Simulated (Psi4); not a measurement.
**Single-point calculation, with input and output: C₂H₄Si**

- system: C₂H₄Si, SMILES C#C[SiH3]
- method: wB97X-D/aug-cc-pVDZ, RKS (Psi4 1.11)

The geometry comes from this level: PBE0-D4/def2-TZVP.

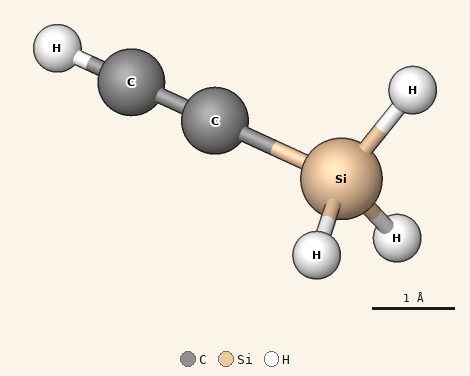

Fig. 1: The structure (ball-and-stick view, seen at a tilt). Bond lengths as drawn: C–C 1.21 Å, C–H 1.07 Å, C–Si 1.82 Å and H–Si 1.48 Å.

**Input file (run.py)**
```python
import psi4

psi4.set_memory('1600 MB')
psi4.set_num_threads(1)
psi4.core.set_output_file('c2h4si.out', False)

m = psi4.geometry("""
0 1
C     -0.580700    -1.871400     0.172200
C     -0.218500    -0.726500     0.062400
Si     0.329800     1.004300    -0.103800
H     -0.901000    -2.883500     0.269300
H     -0.094500     1.528300    -1.425000
H     -0.281700     1.818100     0.974900
H      1.807900     1.062900     0.004400
symmetry c1
""")

options = {'basis': 'aug-cc-pVDZ', 'scf_type': 'df', 'guess': 'sapgau'}
psi4.set_options(options)

E, wfn = psi4.energy('wb97x-d', molecule=m, return_wfn=True)
print(f'total energy {E:.8f} hartree = {E * 27.211386:.5f} eV')
for k, v in sorted(psi4.core.scalar_variables().items()):
    print(f'{k:45s} {v:18.10f}')
```

Machine: 1 thread of Intel Xeon (Granite Rapids), 192 GiB of memory available, shared host.

Launched with:
```bash
python run.py
```

**The program's output**
```
=> Loading Basis Set <=

    Name: AUG-CC-PVDZ
    Role: ORBITAL
    Keyword: BASIS

   => WB97X-D: Empirical Dispersion <=

    Chai and Head-Gordon Dispersion Correction

        s6 =       1.000000

         ---------------------------------------------------------
                                   SCF
                              RKS Reference
                        1 Threads,   1525 MiB Core
         ---------------------------------------------------------

  ==> Geometry <==

    Molecular point group: c1
    Full point group: C1

    Geometry (in Angstrom), charge = 0, multiplicity = 1:

       Center              X                  Y                   Z               Mass
    ------------   -----------------  -----------------  -----------------  -----------------
         C           -0.583757463625    -1.843907016579     0.176959752734    12.000000000000
         C           -0.221557463625    -0.699007016579     0.067159752734    12.000000000000
         SI           0.326742536375     1.031792983421    -0.099040247266    27.976926534650
         H           -0.904057463625    -2.856007016579     0.274059752734     1.007825032230
         H           -0.097557463625     1.555792983421    -1.420240247266     1.007825032230
         H           -0.284757463625     1.845592983421     0.979659752734     1.007825032230
         H            1.804842536375     1.090392983421     0.009159752734     1.007825032230

  Running in c1 symmetry.

  Rotational constants: A =      2.84532  B =      0.16144  C =      0.16144 [cm^-1]
  Rotational constants: A =  85300.42220  B =   4839.89335  C =   4839.88315 [MHz]
  Nuclear repulsion =   83.047890735857266

  Charge       = 0
  Multiplicity = 1
  Electrons    = 30
  Nalpha       = 15
  Nbeta        = 15

  ==> Algorithm <==

  SCF Algorithm Type is DF.
  DIIS enabled.
  MOM disabled.
  Fractional occupation disabled.
  Guess Type is SAPGAU.
  Energy threshold   = 1.00e-06
  Density threshold  = 1.00e-06
  Integral threshold = 1.00e-12

  ==> Primary Basis <==

  Basis Set: AUG-CC-PVDZ
    Blend: AUG-CC-PVDZ
    Number of shells: 49
    Number of basis functions: 109
    Number of Cartesian functions: 115
    Spherical Harmonics?: true
    Max angular momentum: 2

  ==> DFT Potential <==

   => LibXC <=

    Version 7.1.2

   => Composite Functional: WB97X-D <=

    wB97X-D Hyb-GGA Exchange-Correlation Functional

    Deriv               =              1
    GGA                 =           TRUE
    Meta                =          FALSE

    Exchange Hybrid     =           TRUE
    MP2 Hybrid          =          FALSE

   => Exchange-Correlation Functionals <=

    1.0000   wB97X-D range-separated functional

   => Exact (HF) Exchange <=

    0.7780            HF,LR [omega = 0.2000]
    0.2220               HF

   => LibXC Density Thresholds  <==

    XC_HYB_GGA_XC_WB97X_D:  1.00E-14

   => Molecular Quadrature <=

    Radial Scheme          =       TREUTLER
    Pruning Scheme         =           NONE
    Nuclear Scheme         =       TREUTLER

    Blocking Scheme        =         OCTREE
    BS radius alpha        =              1
    Pruning alpha          =              1
    Radial Points          =             75
    Spherical Points       =            302
    Total Points           =         153539
    Total Blocks           =           1215
    Max Points             =            256
    Max Functions          =            109
    Weights Tolerance      =       1.00E-15

   => Loading Basis Set <=

    Name: (AUG-CC-PVDZ AUX)
    Role: JKFIT
    Keyword: DF_BASIS_SCF

   => Loading Basis Set <=

    Name: SAP_HELFEM_LARGE
    Role: ORBITAL
    Keyword: SAPGAU_BASIS

  ==> Integral Setup <==

  DFHelper Memory: AOs need 0.117 GiB; user supplied 0.660 GiB.
  SCF_SUBTYPE=INCORE selected. In-core MEM_DF algorithm will be used.
  Using in-core AOs.

  ==> MemDFJK: Density-Fitted J/K Matrices <==

    J tasked:                   Yes
    K tasked:                   Yes
    wK tasked:                  Yes
    Omega:                2.000E-01
    Memory [MiB]:               676
    Algorithm:                 Core
    Schwarz Cutoff:           1E-12
    Mask sparsity (%):       0.1347
    Fitting Condition:        1E-10

   => Auxiliary Basis Set <=

  Basis Set: (AUG-CC-PVDZ AUX)
    Blend: AUG-CC-PVDZ-JKFIT
    Number of shells: 144
    Number of basis functions: 428
    Number of Cartesian functions: 492
    Spherical Harmonics?: true
    Max angular momentum: 3

  Cached 100.0% of DFT collocation blocks in 0.457 [GiB].

  Minimum eigenvalue in the overlap matrix is 1.2481691149E-05.
  Reciprocal condition number of the overlap matrix is 1.4273399532E-06.
    Using symmetric orthogonalization.

  ==> Pre-Iterations <==

   -------------------------------------------------------
    Irrep   Nso     Nmo     Nalpha   Nbeta   Ndocc  Nsocc
   -------------------------------------------------------
     A        109     109      15      15      15       0
   -------------------------------------------------------
    Total     109     109      15      15      15       0
   -------------------------------------------------------

  ==> Iterations <==

                           Total Energy        Delta E     RMS |[F,P]|

   @DF-RKS iter   1:  -367.70606672312601   -3.67706e+02   6.03688e-03 DIIS/ADIIS
   @DF-RKS iter   2:  -367.81541677276698   -1.09350e-01   5.22268e-03 DIIS/ADIIS
   @DF-RKS iter   3:  -367.99041937871948   -1.75003e-01   1.60128e-03 DIIS/ADIIS
   @DF-RKS iter   4:  -368.00487443480461   -1.44551e-02   2.99356e-04 DIIS/ADIIS
   @DF-RKS iter   5:  -368.00543304912338   -5.58614e-04   5.33605e-05 DIIS
   @DF-RKS iter   6:  -368.00545816257346   -2.51135e-05   1.18080e-05 DIIS
   @DF-RKS iter   7:  -368.00545983251811   -1.66994e-06   1.30570e-06 DIIS
   @DF-RKS iter   8:  -368.00545987475431   -4.22362e-08   2.19357e-07 DIIS
  Energy and wave function converged.

  ==> Post-Iterations <==

   Electrons on quadrature grid:
      Ntotal   =   29.9999961773 ; deviation = -3.823e-06

    Orbital Energies [Eh]
    ---------------------

    Doubly Occupied:

       1A    -66.306145     2A    -10.313766     3A    -10.298023
       4A     -5.416718     5A     -3.761753     6A     -3.760528
       7A     -3.760527     8A     -0.858670     9A     -0.683317
      10A     -0.620523    11A     -0.490173    12A     -0.449014
      13A     -0.449001    14A     -0.373724    15A     -0.373721

    Virtual:

      16A      0.035130    17A      0.047539    18A      0.057811
      19A      0.057815    20A      0.058293    21A      0.060906
      22A      0.060908    23A      0.097575    24A      0.097579
      25A      0.112378    26A      0.138029    27A      0.138034
      28A      0.138189    29A      0.146594    30A      0.163312
      31A      0.165358    32A      0.165367    33A      0.180789
      34A      0.180792    35A      0.224805    36A      0.249861
      37A      0.274579    38A      0.274588    39A      0.287008
      40A      0.320957    41A      0.322479    42A      0.322485
      43A      0.356646    44A      0.356656    45A      0.371101
      46A      0.401886    47A      0.435067    48A      0.435088
      49A      0.451576    50A      0.451599    51A      0.476578
      52A      0.476597    53A      0.501153    54A      0.516389
      55A      0.516400    56A      0.518387    57A      0.531073
      58A      0.555287    59A      0.555308    60A      0.590472
      61A      0.619593    62A      0.640513    63A      0.640525
      64A      0.664616    65A      0.708844    66A      0.708897
      67A      0.758978    68A      0.759030    69A      0.766076
      70A      0.785389    71A      0.785412    72A      0.905636
      73A      0.921818    74A      0.921834    75A      0.922800
      76A      1.012945    77A      1.012979    78A      1.060426
      79A      1.177676    80A      1.193209    81A      1.193417
      82A      1.261281    83A      1.261617    84A      1.293160
      85A      1.457974    86A      1.458004    87A      1.539107
      88A      1.550370    89A      1.550373    90A      1.599655
      91A      1.623367    92A      1.694017    93A      1.694046
      94A      1.763408    95A      1.763446    96A      1.819808
      97A      1.846101    98A      1.846202    99A      1.963730
     100A      1.963782   101A      1.995938   102A      2.151582
     103A      2.151687   104A      2.393244   105A      2.406187
     106A      2.406213   107A      2.497813   108A      2.783968
     109A      3.667909

    Final Occupation by Irrep:
              A
    DOCC [    15 ]
    NA   [    15 ]
    NB   [    15 ]

  @DF-RKS Final Energy:  -368.00545987475431

   => Energetics <=

    Nuclear Repulsion Energy =             83.0478907358572656
    One-Electron Energy =                -670.2208124345182796
    Two-Electron Energy =                 242.6576665416090748
    DFT Exchange-Correlation Energy =     -23.4886350939240174
    Empirical Dispersion Energy =          -0.0015696237784310
    VV10 Nonlocal Energy =                  0.0000000000000000
    Total Energy =                       -368.0054598747543650

Computation Completed

Properties will be evaluated at   0.000000,   0.000000,   0.000000 [a0]

Properties computed using the SCF density matrix

 Multipole Moments:

 ------------------------------------------------------------------------------------
     Multipole            Electronic (a.u.)      Nuclear  (a.u.)        Total (a.u.)
 ------------------------------------------------------------------------------------

 L = 1.  Multiply by 2.5417464519 to convert [e a0] to [Debye]
 Dipole X            :         -0.5336876            0.4931733           -0.0405142
 Dipole Y            :         -1.6845417            1.5559807           -0.1285610
 Dipole Z            :          0.1620598           -0.1496803            0.0123795
 Magnitude           :                                                    0.1353609

 ------------------------------------------------------------------------------------

	total time  =          5 seconds =       0.08 minutes
```

**Standard output**
```
total energy -368.00545987 hartree = -10013.93862 eV
CURRENT ENERGY                                   -368.0054598748
CURRENT REFERENCE ENERGY                         -368.0054598748
DD SOLVATION ENERGY                                 0.0000000000
DFT FUNCTIONAL TOTAL ENERGY                      -368.0038902510
DFT TOTAL ENERGY                                 -368.0054598748
DFT VV10 ENERGY                                     0.0000000000
DFT XC ENERGY                                     -23.4886350939
DISPERSION CORRECTION ENERGY                       -0.0015696238
GRID ELECTRONS ALPHA                               14.9999980886
GRID ELECTRONS BETA                                14.9999980886
GRID ELECTRONS TOTAL                               29.9999961773
NUCLEAR REPULSION ENERGY                           83.0478907359
ONE-ELECTRON ENERGY                              -670.2208124345
PCM POLARIZATION ENERGY                             0.0000000000
PE ENERGY                                           0.0000000000
SCF ITERATION ENERGY                             -368.0054598748
SCF ITERATIONS                                      8.0000000000
SCF TOTAL ENERGY                                 -368.0054598748
TWO-ELECTRON ENERGY                               242.6576665416
WB97X-D DISPERSION CORRECTION ENERGY               -0.0015696238
XC GRID RADIAL POINTS                              75.0000000000
XC GRID SPHERICAL POINTS                          302.0000000000
XC GRID TOTAL POINTS                           153539.0000000000
```

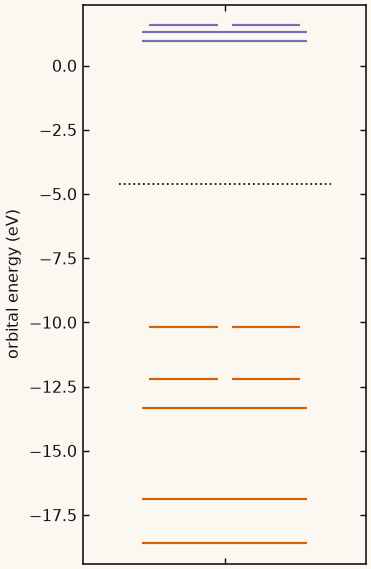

Fig. 2: Orbital energies near the frontier; the dotted line parts filled from empty levels, and levels within 0.02 eV of each other stand side by side. Highest filled −10.17 eV, lowest empty 0.96 eV, 11.13 eV apart.

**Results in brief**

- outcome: converged
- total energy: −368.005460 hartree
- dispersion energy: −0.001570 hartree
- basis functions: 109
- HOMO: −10.17 eV
- LUMO: 0.96 eV
- dipole moment: 0.34 D
- wall time: 5.7 s
- peak memory: 0.79 GiB
